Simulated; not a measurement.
# Cu3B2: a trial structure relaxed, part 2 of 3

Where does this trial cell of Cu3B2 go when cell and atoms are let free?

DFT PBE, scalar-relativistic, plane waves, PAW.

**3. Coarse relaxation**

Contents of input.yaml:

```yaml
crystal:
  lattice:
    - [3.1494365, 0.0, 0.0]
    - [-1.57471825, 2.72749202, 0.0]
    - [0.0, 0.0, 5.12644003]
  atoms:
    - { symbol: Cu, position: [0.33333333, 0.66666667, 0.5] }
    - { symbol: Cu, position: [0.66666667, 0.33333333, 0.5] }
    - { symbol: Cu, position: [0.0, 0.0, 0.5] }
    - { symbol: B, position: [0.0, 0.0, 0.79354931] }
    - { symbol: B, position: [0.0, 0.0, 0.20645069] }
basis:
  ecutwfc: 420
kpoints:
  mp_grid: { grid: [6, 6, 4] }
hamiltonian:
  xc: pbe
scf:
  occupations: { method: gaussian, width: 0.1 }
  lower_state_search: "off"
output:
  forces: true
  stress: true
  eigenvalues: true
relax:
  adjacent_minimum: "off"
  f_tol: 0.04
  max_steps: 70
  cell: { stress_tol: 0.4 }
```

On the command line:

```console
$ dft run input.yaml --threads 1 --pin off --max-ram 2560MiB --backend cpu --events-out ev --progress --plain --runs-dir out
```

What it wrote:

```text
Warning: RAYON_NUM_THREADS=1 ignored (pool sized by the plan → 1); use --threads N
Engine: dft, x86_64-unknown-linux-gnu
Pseudopotentials: kind: paw
Pseudopotential: Cu, paw, valence charge 19, recommended cutoff 420 eV (normal), Cu.paw
Pseudopotential: B, paw, valence charge 3, recommended cutoff 420 eV (normal), B.paw
Functional definition: PBE
  parameter kappa = 0.804
  parameter beta = 0.06672455060314922
  exchange = pbe_x(kappa = kappa, mu = beta*pi^2/3)
  correlation = pbe_c(beta = beta)
Crystal: 5 atoms, lattice volume = 44.036 Å³
Basis set: ecut = 420 eV, 845 PW (Γ), exchange–correlation on 48×48×72 points (8 copies of the dense FFT grid, shifted against one another)
Bands: 38, of which v1, the nominal top of the filled ones, is band 32 counted from 1 (31 counted from 0)
Symmetry: 24 space group operations
Space group: P6/mmm (ITA 191), of the structure as read, at distance tolerance 3.5e-5 Å
k-points: 21 of 144
Non-local potential: Cu, projectors of the file, l = 0: 3, l = 1: 2, l = 2: 3, l = 3: 1
Non-local potential: B, projectors of the file, l = 0: 2, l = 1: 2, l = 2: 1
PAW form: soft (Blöchl's): semilocal exchange-correlation on the pseudo side does not see the compensation charge
PAW one-centre angular grid: Cu, 590 points (default); XC on 64 Gauss nodes
PAW one-centre angular grid: B, 110 points (default); XC on 64 Gauss nodes
Initial density: superposition of atomic densities (neutral atoms: chi_scale 0, normalization atom), corrected by the library's trained network
Initial wavefunctions: pseudopotential atomic-orbital guess
Functional: x = pbe(κ = 0.804, μ = 0.2195149727645171), c = pbe(β = 0.06672455060314922)
SCF iter   1: F=—  HF=-20155.424431 eV  |F-HF|=—  |Δ(HF+E_count)|=         —  Δρ=4.62e-2  dr2=6.45e-1  ethr=1.77e-3  ⟨swp⟩=6.1  Hψ=3239  notcnv=0  defer=1
preconditioner: auto → LDOS  [metal: Δε(μ)=0.052 eV  Ē_g=12.328 eV  σ=0.100 eV  W_gap=0.28  n_scr=22 (ndim 8)  ℏωp=34.9 eV  f_vac=0.109  D(μ)=2.04/eV (n_scr^D=22)  β→1.0]
SCF iter   2: F=—  HF=-20155.460722 eV  |F-HF|=—  |Δ(HF+E_count)|=   3.63e-2  Δρ=3.45e-2  dr2=2.22e-1  ethr=1.02e-3  ⟨swp⟩=3.7  Hψ=1855  notcnv=0  defer=34
SCF iter   3: F=—  HF=-20155.350254 eV  |F-HF|=—  |Δ(HF+E_count)|=   1.10e-1  Δρ=2.19e-2  dr2=1.73e-1  ethr=3.53e-4  ⟨swp⟩=2.8  Hψ=1650  notcnv=0  defer=34
SCF iter   4: F=—  HF=-20155.328472 eV  |F-HF|=—  |Δ(HF+E_count)|=   2.18e-2  Δρ=1.32e-2  dr2=5.80e-2  ethr=2.75e-4  ⟨swp⟩=2.0  Hψ=1051  notcnv=0  defer=34
SCF iter   5: F=—  HF=-20155.316255 eV  |F-HF|=—  |Δ(HF+E_count)|=   1.22e-2  Δρ=4.93e-3  dr2=9.05e-3  ethr=9.21e-5  ⟨swp⟩=2.0  Hψ=1096  notcnv=0  defer=34
SCF iter   6: F=—  HF=-20155.314282 eV  |F-HF|=—  |Δ(HF+E_count)|=   1.97e-3  Δρ=9.35e-4  dr2=3.52e-4  ethr=1.44e-5  ⟨swp⟩=2.0  Hψ=1153  notcnv=0  defer=34
SCF iter   7: F=—  HF=-20155.314264 eV  |F-HF|=—  |Δ(HF+E_count)|=   1.81e-5  Δρ=1.89e-4  dr2=1.21e-5  ethr=5.58e-7  ⟨swp⟩=2.1  Hψ=1157  notcnv=0  defer=34
SCF iter   8: F=—  HF=-20155.314277 eV  |F-HF|=—  |Δ(HF+E_count)|=   1.23e-5  Δρ=3.88e-5  dr2=6.28e-7  ethr=1.92e-8  ⟨swp⟩=2.1  Hψ=1224  notcnv=0  defer=34
SCF iter   9: F=-20155.314277 eV  HF=-20155.314277 eV  |F-HF|=8.40e-9  |Δ(HF+E_count)|=   2.42e-7  Δρ=6.80e-6  dr2=1.16e-8  ethr=1.59e-10  ⟨swp⟩=11.7  Hψ=4659  notcnv=0
SCF 1 converged in 9 iterations: F = -20155.314277 eV  dr2 = 1.16e-8
relax step   1: F+E_penalty+E_count = -20155.31427683 eV  Δ(F+E_penalty+E_count) = +0.000e0 eV  max|allowed force component| = 1.903e1 eV/Å  Δτ_max = 0.0000 Å  P = +294.682 GPa  Ω = 44.036 Å³  (9 SCF iters, dr2 threshold 1.00e-7 eV, accepted)
Crystal: 5 atoms, lattice volume = 48.748 Å³
Basis set: ecut = 420 eV, 965 PW (Γ), exchange–correlation on 48×48×72 points (8 copies of the dense FFT grid, shifted against one another)
Initial density: handed on by an earlier stage of this run
Initial wavefunctions: those handed on with the density
iter 1 solved again at ethr=1.52e-4 eV; its pass at ethr=3.10e-3 eV (dr2=9.55e-2 eV) is discarded
SCF iter   1: F=—  HF=-20165.889925 eV  |F-HF|=—  |Δ(HF+E_count)|=         —  Δρ=2.16e-2  dr2=9.53e-2  ethr=1.52e-4  ⟨swp⟩=1.2  Hψ=4210  notcnv=0
preconditioner: auto → LDOS  [metal: Δε(μ)=0.055 eV  Ē_g=10.901 eV  σ=0.100 eV  W_gap=0.30  n_scr=22 (ndim 8)  ℏωp=33.2 eV  f_vac=0.116  D(μ)=2.16/eV (n_scr^D=22)  β→1.0]
SCF iter   2: F=—  HF=-20166.017457 eV  |F-HF|=—  |Δ(HF+E_count)|=   1.28e-1  Δρ=2.93e-2  dr2=1.87e-1  ethr=1.51e-4  ⟨swp⟩=3.0  Hψ=1698  notcnv=0  recentre
SCF iter   3: F=—  HF=-20165.917394 eV  |F-HF|=—  |Δ(HF+E_count)|=   1.00e-1  Δρ=1.58e-2  dr2=6.04e-2  ethr=1.51e-4  ⟨swp⟩=2.0  Hψ=1663  notcnv=0  defer=29
SCF iter   4: F=—  HF=-20165.919726 eV  |F-HF|=—  |Δ(HF+E_count)|=   2.33e-3  Δρ=6.62e-3  dr2=1.39e-2  ethr=9.58e-5  ⟨swp⟩=2.0  Hψ=1318  notcnv=0  defer=34
SCF iter   5: F=—  HF=-20165.918914 eV  |F-HF|=—  |Δ(HF+E_count)|=   8.13e-4  Δρ=4.38e-3  dr2=9.06e-3  ethr=2.20e-5  ⟨swp⟩=2.0  Hψ=1147  notcnv=0  defer=34
SCF iter   6: F=—  HF=-20165.917595 eV  |F-HF|=—  |Δ(HF+E_count)|=   1.32e-3  Δρ=1.75e-3  dr2=1.39e-3  ethr=1.44e-5  ⟨swp⟩=1.7  Hψ=962  notcnv=0  defer=34
SCF iter   7: F=—  HF=-20165.917414 eV  |F-HF|=—  |Δ(HF+E_count)|=   1.81e-4  Δρ=2.05e-4  dr2=9.50e-6  ethr=2.21e-6  ⟨swp⟩=1.9  Hψ=993  notcnv=0  defer=34
SCF iter   8: F=—  HF=-20165.917432 eV  |F-HF|=—  |Δ(HF+E_count)|=   1.84e-5  Δρ=1.25e-4  dr2=5.49e-6  ethr=1.51e-8  ⟨swp⟩=2.0  Hψ=1155  notcnv=0  defer=34
SCF iter   9: F=-20165.917431 eV  HF=-20165.917432 eV  |F-HF|=1.90e-7  |Δ(HF+E_count)|=   6.07e-7  Δρ=2.74e-5  dr2=2.22e-7  ethr=7.94e-10  ⟨swp⟩=7.8  Hψ=3798  notcnv=0
SCF 2 converged in 9 iterations: F = -20165.917431 eV  dr2 = 2.22e-7
relax step   2: F+E_penalty+E_count = -20165.91743132 eV  Δ(F+E_penalty+E_count) = -1.060e1 eV  max|allowed force component| = 1.349e1 eV/Å  Δτ_max = 0.0685 Å  P = +183.705 GPa  Ω = 48.748 Å³  energy of the carried Pulay correction = -1.035e-2 eV  (9 SCF iters, dr2 threshold 5.00e-7 eV, accepted)
Crystal: 5 atoms, lattice volume = 53.768 Å³
Basis set: ecut = 420 eV, 1067 PW (Γ), exchange–correlation on 48×48×72 points (8 copies of the dense FFT grid, shifted against one another)
iter 1 solved again at ethr=1.55e-4 eV; its pass at ethr=3.10e-3 eV (dr2=9.78e-2 eV) is discarded
SCF iter   1: F=—  HF=-20173.447930 eV  |F-HF|=—  |Δ(HF+E_count)|=         —  Δρ=1.76e-2  dr2=9.76e-2  ethr=1.55e-4  ⟨swp⟩=1.0  Hψ=4242  notcnv=0
preconditioner: auto → LDOS  [metal: Δε(μ)=0.046 eV  Ē_g=9.917 eV  σ=0.100 eV  W_gap=0.25  n_scr=22 (ndim 8)  ℏωp=31.6 eV  f_vac=0.121  D(μ)=3.53/eV (n_scr^D=34)  β→1.0]
SCF iter   2: F=—  HF=-20173.472125 eV  |F-HF|=—  |Δ(HF+E_count)|=   2.42e-2  Δρ=1.17e-2  dr2=4.90e-2  ethr=1.55e-4  ⟨swp⟩=2.0  Hψ=1344  notcnv=0
SCF iter   3: F=—  HF=-20173.468047 eV  |F-HF|=—  |Δ(HF+E_count)|=   4.08e-3  Δρ=1.09e-2  dr2=3.64e-2  ethr=7.79e-5  ⟨swp⟩=2.0  Hψ=1448  notcnv=0  defer=3
SCF iter   4: F=—  HF=-20173.461309 eV  |F-HF|=—  |Δ(HF+E_count)|=   6.74e-3  Δρ=2.29e-3  dr2=3.41e-3  ethr=5.78e-5  ⟨swp⟩=2.0  Hψ=1361  notcnv=0  defer=12
SCF iter   5: F=—  HF=-20173.461207 eV  |F-HF|=—  |Δ(HF+E_count)|=   1.02e-4  Δρ=2.52e-3  dr2=2.64e-3  ethr=5.41e-6  ⟨swp⟩=2.0  Hψ=1157  notcnv=0  defer=12
SCF iter   6: F=—  HF=-20173.460783 eV  |F-HF|=—  |Δ(HF+E_count)|=   4.24e-4  Δρ=8.00e-4  dr2=2.33e-4  ethr=4.18e-6  ⟨swp⟩=2.0  Hψ=1106  notcnv=0  defer=12
SCF iter   7: F=—  HF=-20173.460759 eV  |F-HF|=—  |Δ(HF+E_count)|=   2.41e-5  Δρ=1.10e-4  dr2=6.85e-6  ethr=3.70e-7  ⟨swp⟩=2.0  Hψ=1126  notcnv=0  defer=12
SCF iter   8: F=—  HF=-20173.460760 eV  |F-HF|=—  |Δ(HF+E_count)|=   1.41e-6  Δρ=2.97e-5  dr2=5.63e-7  ethr=1.09e-8  ⟨swp⟩=2.1  Hψ=1128  notcnv=0  defer=12
SCF iter   9: F=-20173.460760 eV  HF=-20173.460760 eV  |F-HF|=2.79e-8  |Δ(HF+E_count)|=   1.21e-7  Δρ=1.00e-5  dr2=3.62e-8  ethr=7.94e-10  ⟨swp⟩=7.7  Hψ=3271  notcnv=0
SCF 3 converged in 9 iterations: F = -20173.460760 eV  dr2 = 3.62e-8
relax step   3: F+E_penalty+E_count = -20173.46076044 eV  Δ(F+E_penalty+E_count) = -7.543e0 eV  max|allowed force component| = 7.286e0 eV/Å  Δτ_max = 0.1005 Å  P = +105.596 GPa  Ω = 53.768 Å³  energy of the carried Pulay correction = -2.029e-2 eV  (9 SCF iters, dr2 threshold 5.00e-7 eV, accepted)
[... from here on, the SCF cycles and remarks between the steps are left out ...]
relax step   4: F+E_penalty+E_count = -20177.59487240 eV  Δ(F+E_penalty+E_count) = -4.134e0 eV  max|allowed force component| = 2.355e0 eV/Å  Δτ_max = 0.0835 Å  P = +57.717 GPa  Ω = 58.845 Å³  energy of the carried Pulay correction = -2.937e-2 eV  (8 SCF iters, dr2 threshold 5.00e-7 eV, accepted)
relax step   5: F+E_penalty+E_count = -20179.44780035 eV  Δ(F+E_penalty+E_count) = -1.853e0 eV  max|allowed force component| = 1.385e-1 eV/Å  Δτ_max = 0.0298 Å  P = +21.911 GPa  Ω = 64.874 Å³  energy of the carried Pulay correction = -3.908e-2 eV  (8 SCF iters, dr2 threshold 5.00e-7 eV, accepted)
relax step   6: F+E_penalty+E_count = -20179.68502591 eV  Δ(F+E_penalty+E_count) = -2.372e-1 eV  max|allowed force component| = 2.101e0 eV/Å  Δτ_max = 0.0306 Å  P = +1.082 GPa  Ω = 68.075 Å³  energy of the carried Pulay correction = -4.382e-2 eV  (8 SCF iters, dr2 threshold 5.00e-7 eV, accepted)
relax step   7: F+E_penalty+E_count = -20179.86492199 eV  Δ(F+E_penalty+E_count) = -1.799e-1 eV  max|allowed force component| = 2.574e-1 eV/Å  Δτ_max = 0.0259 Å  P = +0.921 GPa  Ω = 68.760 Å³  energy of the carried Pulay correction = -4.481e-2 eV  (7 SCF iters, dr2 threshold 5.00e-7 eV, accepted)
relax step   8: F+E_penalty+E_count = -20179.86614886 eV  Δ(F+E_penalty+E_count) = -1.227e-3 eV  max|allowed force component| = 7.562e-2 eV/Å  Δτ_max = 0.0050 Å  P = +0.279 GPa  Ω = 68.890 Å³  energy of the carried Pulay correction = -4.499e-2 eV  (5 SCF iters, dr2 threshold 5.00e-7 eV, accepted)
relax step   9: F+E_penalty+E_count = -20179.86624864 eV  Δ(F+E_penalty+E_count) = -9.978e-5 eV  max|allowed force component| = 1.596e-3 eV/Å  Δτ_max = 0.0011 Å  P = -0.028 GPa  Ω = 68.981 Å³  energy of the carried Pulay correction = -4.512e-2 eV  (5 SCF iters, dr2 threshold 5.00e-7 eV, accepted)
relax step  10: F+E_penalty+E_count = -20180.92729210 eV  Δ(F+E_penalty+E_count) = -1.061e0 eV  max|allowed force component| = 2.354e-2 eV/Å  Δτ_max = 0.0000 Å  P = +20.784 GPa  Ω = 68.981 Å³  stress off target by 2.80e1 GPa  SCF on the basis re-selected at this cell (its energy is not comparable with the rows above)  (10 SCF iters)
relax step  11: F+E_penalty+E_count = -20181.45715810 eV  Δ(F+E_penalty+E_count) = -5.299e-1 eV  max|allowed force component| = 2.256e-2 eV/Å  Δτ_max = 0.0014 Å  P = +11.575 GPa  Ω = 73.285 Å³  energy of the carried Pulay correction = -4.235e-3 eV  (8 SCF iters, dr2 threshold 5.00e-7 eV, accepted)
relax step  12: F+E_penalty+E_count = -20181.78053405 eV  Δ(F+E_penalty+E_count) = -3.234e-1 eV  max|allowed force component| = 5.476e-2 eV/Å  Δτ_max = 0.0022 Å  P = +2.645 GPa  Ω = 79.413 Å³  energy of the carried Pulay correction = -1.392e-2 eV  (9 SCF iters, dr2 threshold 5.00e-7 eV, accepted)
relax step  13: F+E_penalty+E_count = -20181.80513532 eV  Δ(F+E_penalty+E_count) = -2.460e-2 eV  max|allowed force component| = 1.834e-2 eV/Å  Δτ_max = 0.0004 Å  P = +0.457 GPa  Ω = 81.449 Å³  energy of the carried Pulay correction = -1.707e-2 eV  (7 SCF iters, dr2 threshold 5.00e-7 eV, accepted)
relax step  14: F+E_penalty+E_count = -20181.80545510 eV  Δ(F+E_penalty+E_count) = -3.198e-4 eV  max|allowed force component| = 1.036e-3 eV/Å  Δτ_max = 0.0003 Å  P = +0.007 GPa  Ω = 81.910 Å³  energy of the carried Pulay correction = -1.777e-2 eV  (6 SCF iters, dr2 threshold 5.00e-7 eV, accepted)
relax step  15: F+E_penalty+E_count = -20181.82564425 eV  Δ(F+E_penalty+E_count) = -2.019e-2 eV  max|allowed force component| = 1.484e-3 eV/Å  Δτ_max = 0.0000 Å  P = +0.279 GPa  Ω = 81.910 Å³  stress off target by 4.08e-1 GPa  SCF on the basis re-selected at this cell (its energy is not comparable with the rows above)  (9 SCF iters)
relax step  16: F+E_penalty+E_count = -20181.82586552 eV  Δ(F+E_penalty+E_count) = -2.213e-4 eV  max|allowed force component| = 5.476e-3 eV/Å  Δτ_max = 0.0001 Å  P = +0.039 GPa  Ω = 82.194 Å³  energy of the carried Pulay correction = -1.767e-4 eV  (6 SCF iters, dr2 threshold 4.16e-7 eV, accepted)
iter 1 solved again at ethr=1.10e-7 eV; its pass at ethr=3.10e-3 eV (dr2=6.90e-5 eV) is discarded
SCF iter   1: F=—  HF=-20181.823556 eV  |F-HF|=—  |Δ(HF+E_count)|=         —  Δρ=3.11e-4  dr2=2.58e-6  ethr=1.10e-7  ⟨swp⟩=3.3  Hψ=4819  notcnv=0
preconditioner: auto → LDOS  [metal: Δε(μ)=0.078 eV  Ē_g=6.960 eV  σ=0.100 eV  W_gap=0.41  n_scr=22 (ndim 8)  ℏωp=25.6 eV  f_vac=0.192  D(μ)=1.91/eV (n_scr^D=8)  β→1.0]
SCF iter   2: F=—  HF=-20181.826050 eV  |F-HF|=—  |Δ(HF+E_count)|=   2.49e-3  Δρ=2.69e-5  dr2=7.93e-7  ethr=4.09e-9  ⟨swp⟩=3.0  Hψ=1499  notcnv=0
SCF iter   3: F=—  HF=-20181.826049 eV  |F-HF|=—  |Δ(HF+E_count)|=   3.05e-7  Δρ=4.17e-5  dr2=9.44e-7  ethr=1.26e-9  ⟨swp⟩=2.0  Hψ=1446  notcnv=0
SCF iter   4: F=—  HF=-20181.826048 eV  |F-HF|=—  |Δ(HF+E_count)|=   1.52e-6  Δρ=1.36e-5  dr2=9.67e-8  ethr=1.26e-9  ⟨swp⟩=2.4  Hψ=1284  notcnv=0
SCF iter   5: F=—  HF=-20181.826050 eV  |F-HF|=—  |Δ(HF+E_count)|=   2.26e-6  Δρ=5.39e-6  dr2=1.48e-8  ethr=1.54e-10  ⟨swp⟩=2.0  Hψ=1200  notcnv=0
SCF iter   6: F=—  HF=-20181.826050 eV  |F-HF|=—  |Δ(HF+E_count)|=   5.95e-8  Δρ=5.60e-6  dr2=1.54e-8  ethr=2.35e-11  ⟨swp⟩=2.0  Hψ=1286  notcnv=0
SCF iter   7: F=-20181.826050 eV  HF=-20181.826050 eV  |F-HF|=3.75e-10  |Δ(HF+E_count)|=   3.75e-9  Δρ=1.59e-6  dr2=1.41e-9  ethr=5.08e-12  ⟨swp⟩=2.9  Hψ=2870  notcnv=0
SCF 17 converged in 7 iterations: F = -20181.826050 eV  dr2 = 1.41e-9
relax step  17: F+E_penalty+E_count = -20181.82605003 eV  Δ(F+E_penalty+E_count) = -1.845e-4 eV  max|allowed force component| = 5.552e-3 eV/Å  Δτ_max = 0.0000 Å  P = +0.035 GPa  Ω = 82.194 Å³  stress off target by 3.91e-2 GPa  SCF on the basis re-selected at this cell (its energy is not comparable with the rows above)  (7 SCF iters)
basis re-selected at this cell: Δ(F+E_penalty+E_count) = -1.845e-4 eV, ΔP = -0.004 GPa vs the last step (what re-selecting the basis moved, of the pressure what is left beyond the Pulay correction that the steps carried, after the strain that the cell walked since its last selection, with what the two solves' SCF thresholds leave and, on support functions, any second-order correction that the steps lacked; it is no measure of the basis error at this ecutwfc). This SCF's stress stands 3.91e-2 GPa from its target on what of the cell is left free (relax.cell.stress_tol is 4.00e-1 GPa) and its largest allowed force component is 5.55e-3 eV/Å (relax.f_tol is 4.00e-2 eV/Å): within both
SCF converged after 7 iterations
Free energy (F): -20181.826050 eV
Harris-Foulkes:  -20181.826050 eV  (|F-HF|=3.75e-10)
Internal energy: -20181.816503 eV  (E = F + TS)
E sigma→0 (E₀):  -20181.821276 eV
Entropy (-TS):   -0.009547 eV (-1.909 meV/atom)
Fermi energy:    6.894327 eV
--- Per-component energies (eV) ---
  E_band       = -1614.343745
  E_kinetic    = 980.997531
  E_local      = -20324.603598  (includes V_loc(G=0)·N_el)
  E_nonlocal   = 1191.671511
  E_hartree    = 9152.071650
  E_xc         = -326.560189
  E_vxc        = -414.277739  (∫ρ·V_xc dr)
  E_paw        = -5140.993153  (= ΣΔE_a)
  E_vpaw       = -1352.271102  (= ΣTr[D̂ρ^β])
  E_aug_tail   = 0.000791  (compensation charges beyond the density's cutoff)
  E_ewald      = -5714.401047
  E_smearing   = -0.009547  (= −TS)
  E_closure    = 0.000000  (closes the sum)
  Σ components = -20181.826050   (vs F -20181.826050, Δ=0.00e0)
--- Forces (eV/Å), atoms counted from 1 ---
  atom   1  Cu     0.00000000     0.00000000    -0.00000000
  atom   2  Cu     0.00000000    -0.00000000     0.00000000
  atom   3  Cu    -0.00000000     0.00000000     0.00000000
  atom   4  B     -0.00000000    -0.00000000     0.00555202
  atom   5  B      0.00000000     0.00000000    -0.00555202
  max |Σ_I F_I| component: 1.16e-18 eV/Å
--- Stress (GPa, compression-positive) ---
        0.039112       0.000000       0.000000
        0.000000       0.039112      -0.000000
        0.000000      -0.000000       0.027286
  P = ⅓ Tr σ = 0.0352 GPa (0.352 kbar)
--- Band table (eV; the first three rows and the last of 21) ---
  k-point 0: bands = ["-106.6981", "-104.9548", "-104.9410", "-64.3325", "-63.8781", "-63.8781", "-62.4713", "-62.4713", "-62.4024", "-62.4024", "-62.1312", "-62.1179", "-2.0221", "1.0671", "2.0268", "2.9029", "2.9689", "2.9689", "3.2754", "3.2754", "4.0161", "4.0161", "4.4617", "4.4617", "4.6516", "4.6516", "5.0212", "5.4765", "5.5190", "5.5190", "7.4231", "7.4231", "10.7198", "12.3078", "12.3078", "12.8605", "12.8605", "12.8640"]
  k-point 1: bands = ["-106.6981", "-104.9548", "-104.9410", "-64.3325", "-63.8781", "-63.8781", "-62.4713", "-62.4713", "-62.4025", "-62.4025", "-62.1312", "-62.1179", "-1.7518", "0.2510", "1.6599", "2.9147", "2.9147", "3.2766", "3.2766", "4.0585", "4.0585", "4.1859", "4.4621", "4.4621", "4.6473", "4.6473", "5.0530", "5.4822", "5.5145", "5.5145", "7.6950", "7.6950", "10.4143", "11.1862", "11.1862", "11.8392", "12.9897", "12.9897"]
  k-point 2: bands = ["-106.6981", "-104.9548", "-104.9410", "-64.3325", "-63.8781", "-63.8781", "-62.4713", "-62.4713", "-62.4025", "-62.4025", "-62.1312", "-62.1179", "-1.0315", "-0.8804", "1.6145", "2.8653", "2.8653", "3.2777", "3.2777", "4.0956", "4.0956", "4.4626", "4.4626", "4.6430", "4.6430", "4.9211", "5.2807", "5.4879", "5.5104", "5.5104", "8.0724", "8.0724", "9.8909", "10.3318", "10.3318", "11.5669", "13.1382", "13.1382"]
  k-point 20: bands = ["-106.6981", "-104.9480", "-104.9480", "-64.3325", "-63.8778", "-63.8778", "-62.4782", "-62.4366", "-62.4366", "-62.3971", "-62.1246", "-62.1246", "-0.5543", "0.4520", "2.4728", "2.4728", "2.5369", "2.6034", "2.6034", "4.1090", "4.5820", "4.5917", "4.5917", "5.0759", "5.0759", "5.2172", "5.2172", "5.3209", "5.3209", "5.5706", "5.7134", "6.6538", "6.7709", "6.7709", "12.3246", "13.1502", "13.1502", "13.7144"]
--- Relaxed structure (14 steps of the walk, 14 accepted, 3 SCFs on fresh bases) ---
  F+E_penalty+E_count = -20181.82605003 eV   max|allowed force component| = 5.552e-3 eV/Å   (the final SCF, on the basis selected at the relaxed cell)
  cell:  # Å, volume = 82.1941 Å³
    - [4.216570159356178, 2.9200134703523695e-33, -1.7319687740815527e-33]
    - [-2.108285079678089, 3.6516568748418483, 1.2874520278270946e-33]
    - [-2.0969120797117918e-34, 1.164951155395439e-33, 5.338156528092723]
  atoms:
    - { symbol: Cu, position: [0.33333333333333337, 0.6666666666666667, 0.5000000000000001] }
    - { symbol: Cu, position: [0.6666666666666666, 0.33333333333333337, 0.5000000000000001] }
    - { symbol: Cu, position: [-9.333166615024996e-35, 3.096619612549124e-35, 0.5000000000000001] }
    - { symbol: B, position: [3.239442551915991e-34, -4.92075658146168e-35, 0.8478633562250637] }
    - { symbol: B, position: [6.234362658680334e-34, 9.973910200989586e-35, 0.1521366437749362] }
```

Run time: 52 s. Hardware: 1 thread of Intel Xeon Platinum 8223CL at 3.00GHz (Skylake/Cascade Lake), shared host; peak memory 0.42 GiB.

Step by step:

```
step  E - E(step 1) (eV/cell)  largest force component (eV/Å)  pressure (GPa)  volume (Å³)
   1                   0.0000                         19.0310          294.68        44.04
   2                 -10.6032                         13.4898          183.70        48.75
   3                 -18.1465                          7.2859          105.60        53.77
   4                 -22.2806                          2.3545           57.72        58.84
   5                 -24.1335                          0.1385           21.91        64.87
   6                 -24.3707                          2.1006            1.08        68.07
   7                 -24.5506                          0.2574            0.92        68.76
   8                 -24.5519                          0.0756            0.28        68.89
   9                 -24.5520                          0.0016           -0.03        68.98
  10                 -25.6130                          0.0235           20.78        68.98
  11                 -26.1429                          0.0226           11.57        73.29
  12                 -26.4663                          0.0548            2.64        79.41
  13                 -26.4909                          0.0183            0.46        81.45
  14                 -26.4912                          0.0010            0.01        81.91
  15                 -26.5114                          0.0015            0.28        81.91
  16                 -26.5116                          0.0055            0.04        82.19
  17                 -26.5118                          0.0056            0.04        82.19
```

Step 1 is the start. Steps 10, 15, 17 each repeat the geometry before them on a plane-wave basis chosen anew, so the energy can jump there without any move.

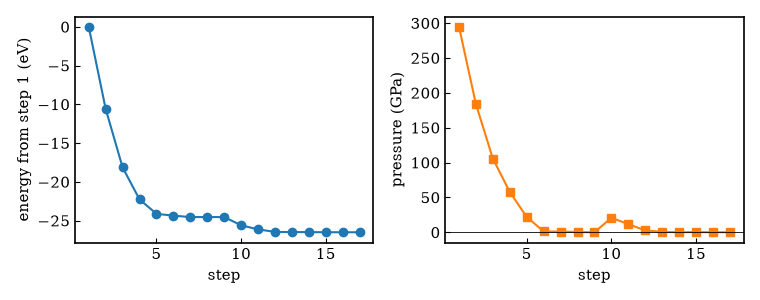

Energy and pressure along the relaxation.

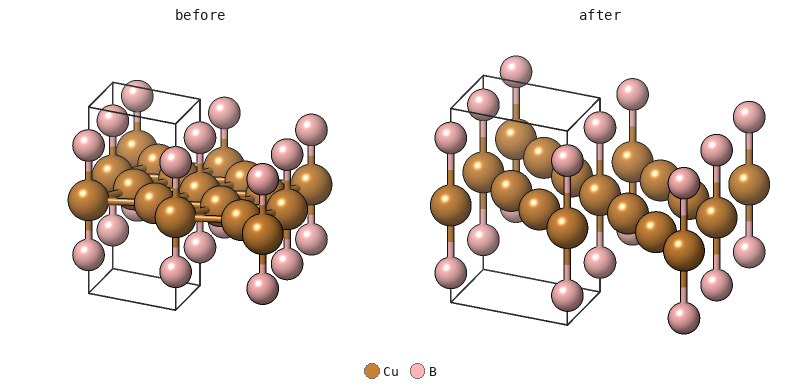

The structure before (left) and after (right) the relaxation, drawn at the same scale.

|  | before | after | change |
| --- | --- | --- | --- |
| a (Å) | 3.149 | 4.217 | +33.9 % |
| b (Å) | 3.149 | 4.217 | +33.9 % |
| c (Å) | 5.126 | 5.338 | +4.1 % |
| volume (Å³/atom) | 8.81 | 16.44 | +86.7 % |
| shortest distance (Å) | 1.505 | 1.624 | +7.9 % |
| space group (0.01 Å) | P6/mmm | P6/mmm | same |

The run keeps the 24 symmetry operations of the start, so it could not have lowered the symmetry.

(Continued in part 3 of 3.)
